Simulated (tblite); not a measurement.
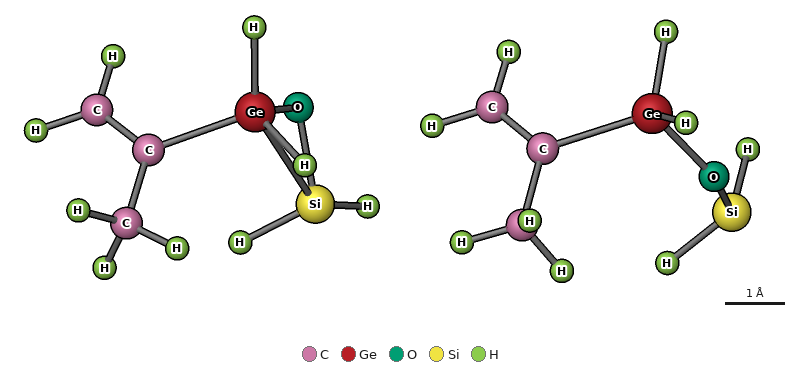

Two geometries of C$_{3}$H$_{9}$GeOSi (multiplicity 2), drawn at one scale. One is the start of a relaxation, the other its converged end. The picture is a ball-and-stick view, seen at a tilt.

Computed with tblite, GFN2-xTB geometry optimisation, gas phase. 

**Which of the two is the end point?**

The right one is the relaxed one. The energy falls by 52.5 kJ/mol in 129 geometry steps. The largest move after the best rigid fit is that of the O atom, 1.47 Å. By element the largest moves are O 1.47 Å, H 1.06 Å, Si 0.37 Å, Ge 0.14 Å, C 0.11 Å. Near-neighbour distances that change, for instance: Ge–Si 2.783 → 3.213 Å, O–Si 1.727 → 1.620 Å, Ge–H 1.562 → 1.510 Å, C–Ge 1.932 → 1.970 Å. Bond angles that change, for instance: Ge–O–Si 105.0° → 144.2°, O–Ge–H 110.8° → 100.5°, C–Ge–H 110.4° → 115.2°. Among other motions, groups turn about O–Si by about 135°, Ge–O by about 130°, C–C by about 55°.

Timing: the GFN2-xTB geometry optimisation behind this (15 atoms in its input) took 0.75 s of wall time on one thread of Arm Neoverse V2, with a peak memory of 0.18 GiB. The host was shared, so the time is rough.
